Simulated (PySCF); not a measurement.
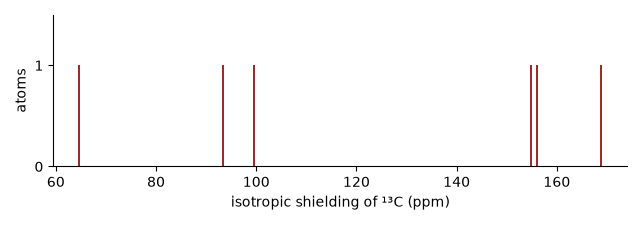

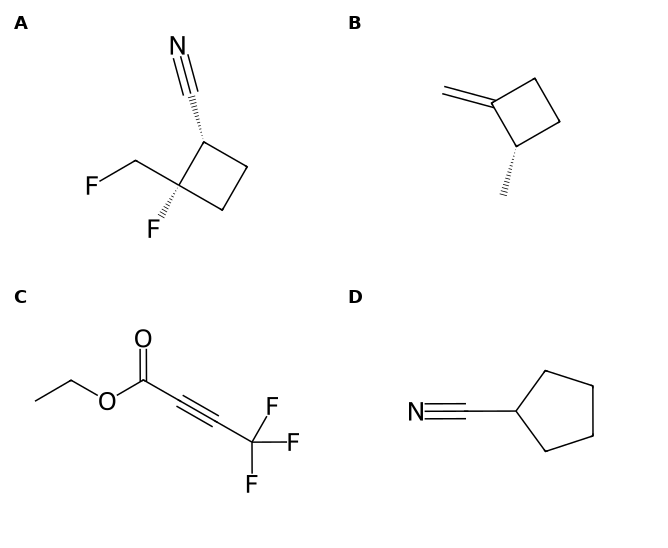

The sticks are computed shieldings of one of the molecules, for one fixed geometry (GFN2-xTB) with near-equal lines merged to their mean. Low shielding means a high chemical shift. Method: GIAO PBE0/pcSseg-1 NMR shielding, non-relativistic, gas phase (PySCF 2.14.0).

**Match the spectrum to a structure.**

A, `N#C[C@@H]1CC[C@@]1(F)CF`. Its 6 C atoms give lines at 64.7, 93.5, 99.6, 154.8, 156.0, 168.8 ppm.

Cost: 4 timed runs behind this (PBE0/pcSseg-1 NMR shielding; inputs of 16 atoms) took 16 to 37 s of wall time each, on one thread (processor not recorded).
